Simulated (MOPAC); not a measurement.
# GaH2BrO (SMILES [OH][GaH][Br]) at PM7

Aim: the vertical ionisation energy of GaH2BrO at PM7, from 2 runs. 

Program for the calculation: MOPAC 23.2.5.

5 further runs of the same task are left out: 5 set aside as unsound or not needed.

## 1. The molecule

The species is GaH2BrO (5 atoms), meant as a singlet with charge 0. As SMILES, `[OH][GaH][Br]`. Geometry: optimised at PM7. This is one conformer, not always the lowest.

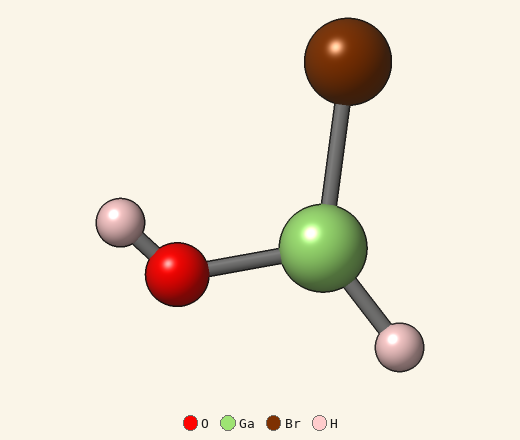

Viewed from a chosen angle; oxygen red, gallium green, bromine brown, hydrogen pink.

## 2. The harmonic vibrations at PM7

File calc.mop:

```
PM7 FORCE THERMO(200,600,200) AUX(PRECISION=9) THREADS=1
BrGaH2O

O -1.193660 1 0.207820 1 -0.499015 1
Ga 0.480091 1 0.335339 1 0.117424 1
Br 1.175812 1 -1.745566 1 0.672115 1
H -1.705348 1 -0.560906 1 -0.585303 1
H 1.101724 1 1.709388 1 0.160591 1
```

The run is started by

```bash
$ mopac calc.mop
```

calc.out:

```text
MOPAC v23.2.5
PM7 CALCULATION RESULTS
[...]
           Empirical Formula: H2 O Ga Br  =     5 atoms
      MOLECULAR POINT GROUP   :   Cs
[...]
 DIPOLE           X         Y         Z       TOTAL
 POINT-CHG.     2.357    -2.249    -0.000     3.258
 HYBRID        -1.099     0.682    -0.000     1.294
 SUM            1.258    -1.567    -0.000     2.009
          GRADIENT NORM =   0.04700
[...]
          ZERO POINT ENERGY      12.252 KCAL/MOL
[...]
 FREQUENCY           143.37         O 1 -- Ga2         +68.3% (258.9%)      2.4%
[...]
 FREQUENCY           327.96         Ga2 -- Br3         +58.2% (111.6%)     99.9%
[...]
 FREQUENCY           620.22         O 1 -- Ga2         +45.6% ( 85.1%)     91.2%
[...]
 FREQUENCY           797.24         O 1 -- H 4         +56.1% ( 87.5%)     61.0%
[...]
 FREQUENCY          2578.68         Ga2 -- H 5         +99.9% (100.0%)    100.0%
[...]
 FREQUENCY          2758.21         O 1 -- H 4         +99.5% (100.0%)     98.9%
[...]
   TEMP. (K)   PARTITION FUNCTION   H.O.F.    ENTHALPY  HEAT CAPACITY ENTROPY
                                   KCAL/MOL   CAL/MOLE    CAL/K/MOL  CAL/K/MOL
 298.00  VIB.     0.4029D+01                  1307.1105     9.2594     7.1553
         ROT.     0.1292D+06                   888.2803     2.9808    26.3678
         INT.     0.5203D+06                  2195.3908    12.2402    33.5231
         TRA.     0.2099D+28                  1480.4672     4.9680    41.2561
         TOT.                      -84.929    3675.8579    17.2082    74.7792
 200.00  VIB.     0.2008D+01                   523.6467     6.4857     4.0041
         ROT.     0.7101D+05                   596.1613     2.9808    25.1791
[...]
           FORCE CONSTANT IN CARTESIAN COORDINATES (Millidynes/A)
    ATOM   CHEMICAL       X               Y               Z
   NUMBER   SYMBOL  FORCE CONSTANT  FORCE CONSTANT  FORCE CONSTANT
      1       O        5.531020        2.489478        0.149323
      2      Ga        5.393510        5.349459        0.506743
      3      Br        0.336047        2.216730        0.040702
      4       H        2.171188        2.385129        0.074952
      5       H        0.961504        3.102585        0.111073
[...]
 * JOB ENDED NORMALLY *
[...]
```

Wall time 0.08 s (1 thread of Arm Neoverse V1, shared host).

## 3. The doublet cation: a single-point energy at PM7

File input.mop:

```
PM7 UHF CHARGE=1 DOUBLET 1SCF DISP AUX(PRECISION=6) T=10M THREADS=1


O     -1.193660 +1     0.207820 +1    -0.499015 +1
Ga     0.480091 +1     0.335339 +1     0.117424 +1
Br     1.175812 +1    -1.745566 +1     0.672115 +1
H     -1.705348 +1    -0.560906 +1    -0.585303 +1
H      1.101724 +1     1.709388 +1     0.160591 +1
```

The run is started by

```bash
$ mopac input.mop
```

input.out, cut to the lines that bear on the results:

```text
MOPAC v23.2.5
PM7 CALCULATION RESULTS
[...]
           Empirical Formula: H2 O Ga Br  =     5 atoms
      MOLECULAR POINT GROUP   :   Cs
[...]
     SCF FIELD WAS ACHIEVED
[...]
                              SUM =        149.69299 KCAL/MOL = FINAL HEAT OF FORMATION
          TOTAL ENERGY            =       -596.25563 EV
          ELECTRONIC ENERGY       =      -1202.16872 EV
          CORE-CORE REPULSION     =        605.91309 EV
          COSMO AREA              =        104.28 SQUARE ANGSTROMS
          COSMO VOLUME            =         89.03 CUBIC ANGSTROMS
          IONIZATION POTENTIAL    =         16.775104 EV
          ALPHA SOMO LUMO (EV)    =        -16.804 -5.242
          BETA  SOMO LUMO (EV)    =        -16.775 -9.764
          NO. OF ALPHA ELECTRONS  =          9
          NO. OF BETA  ELECTRONS  =          8
          MOLECULAR WEIGHT        =        167.6542         POINT GROUP:  Cs
[...]
                             CARTESIAN COORDINATES
   1    O       -1.193660000     0.207820000    -0.499015000
   2   Ga        0.480091000     0.335339000     0.117424000
   3   Br        1.175812000    -1.745566000     0.672115000
   4    H       -1.705348000    -0.560906000    -0.585303000
   5    H        1.101724000     1.709388000     0.160591000
           Empirical Formula: H2 O Ga Br  =     5 atoms
      MOLECULAR POINT GROUP   :   Cs
[...]
              NET ATOMIC CHARGES AND DIPOLE CONTRIBUTIONS
  ATOM NO.   TYPE          CHARGE      No. of ELECS.   s-Pop       p-Pop       d-Pop
    1          O          -0.740656        6.7407     1.76193     4.97873
    2         Ga           0.651196        2.3488     1.20529     1.14352
    3         Br           0.531417        6.4686     1.91852     4.54758     0.00248
    4          H           0.373040        0.6270     0.62696
    5          H           0.185004        0.8150     0.81500
 DIPOLE           X         Y         Z       TOTAL
 POINT-CHG.     3.587    -0.434     1.420     3.882
 HYBRID        -1.083    -0.992    -0.274     1.494
 SUM            2.504    -1.426     1.146     3.101
[...]
                    (S**2)  =    0.751688
[...]
 * JOB ENDED NORMALLY *
[...]
```

Wall time 0.04 s (1 thread of Arm Neoverse V1, shared host).

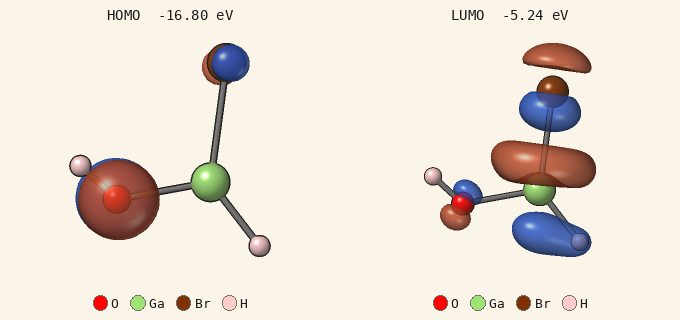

Frontier orbitals of this run (spin up), surfaces at ±0.2 Å^-3/2.

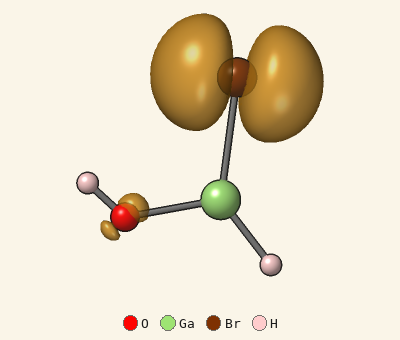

Spin density, surfaces at ±0.03 e/Å³.

## 4. Summary of results

Level: PM7.

| quantity | value |
| --- | --- |
| run 2, PM7: heat of formation | -84.9 kcal/mol |
| run 2, PM7: lowest harmonic wavenumber | 143 cm⁻¹ |
| run 2, PM7: highest harmonic wavenumber | 2758 cm⁻¹ |
| run 2, PM7: zero-point energy | 51.3 kJ/mol |
| doublet cation: total energy | -21.91199 Eh |
| doublet cation: HOMO energy (over α and β) | -16.77 eV |
| doublet cation: LUMO energy (over α and β) | -9.76 eV |
| doublet cation: dispersion energy | -0.44 kJ/mol |
| doublet cation: heat of formation | 149.7 kcal/mol |
| doublet cation: ⟨S²⟩ | 0.752 |
| vertical ionisation energy (to the doublet cation) | 10.174 eV |

What this shows: Removing an electron at fixed nuclei costs 10.17 eV (982 kJ/mol). All 9 modes (run 2, PM7) are real, so the shape is a minimum at this level.
